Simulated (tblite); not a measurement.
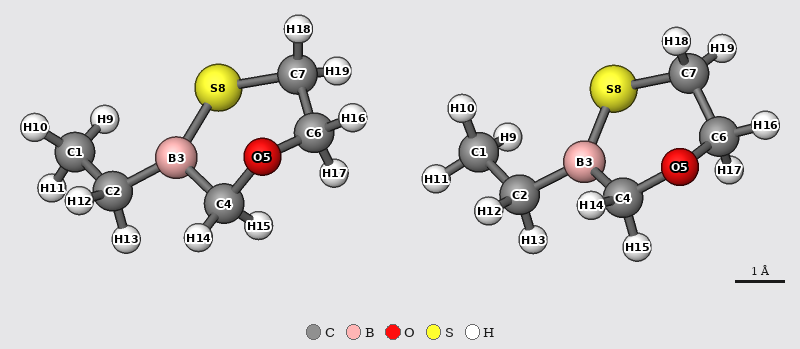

Two geometries of C₅H₁₁BOS, drawn at one scale. One is the start of a relaxation, the other its converged end. The picture is a ball-and-stick view, seen at a tilt.

Method: GFN2-xTB geometry optimisation, gas phase in tblite. 

Which of the two is the end point?

The right one is the relaxed one. The atom that moves furthest after the best rigid fit is H15 (0.84 Å). By element the largest moves are H 0.84 Å, O 0.42 Å, C 0.25 Å, B 0.21 Å, S 0.10 Å. Near-neighbour distances that change, for instance: B3–S8 1.877 → 1.766 Å, C6–H16 1.134 → 1.095 Å, C2–H12 1.124 → 1.094 Å, O5–C6 1.376 → 1.401 Å. Among the angles between lasting bonds that change: B3–C4–O5 102.3° → 118.5°, H14–C4–H15 115.8° → 105.7°, O5–C4–H14 113.7° → 104.2°. Groups turn about C4–O5 by about 50°, C1–C2 by about 35°, C6–C7 by about 25°. After 92 geometry steps the energy has fallen by 22.9 kcal/mol. Cost: 1 s on 1 thread of Arm Neoverse N1, on a shared host.
